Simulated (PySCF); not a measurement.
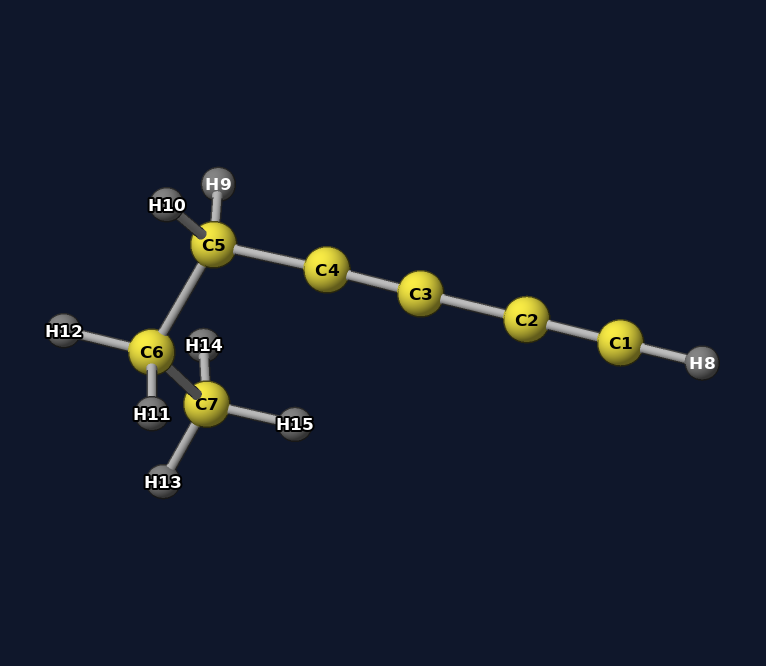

The questions are on isotropic NMR shieldings of the C atoms. The geometry was computed by an optimisation with GFN2-xTB. No frequency run is at hand to confirm it as a minimum. Method: GIAO PBE0/pcSseg-1 NMR shielding, non-relativistic, gas phase (PySCF 2.14.0).

Give the isotropic NMR shieldings of the C atoms atom by atom.

```
atom  σ (ppm)
  C1    116.2
  C2    112.6
  C3    112.5
  C4    103.9
  C5    163.4
  C6    160.7
  C7    171.4
```

Time and hardware: the PBE0/pcSseg-1 NMR shielding run behind this (15 atoms in its input) took 48 s of wall time on one thread (processor not recorded).
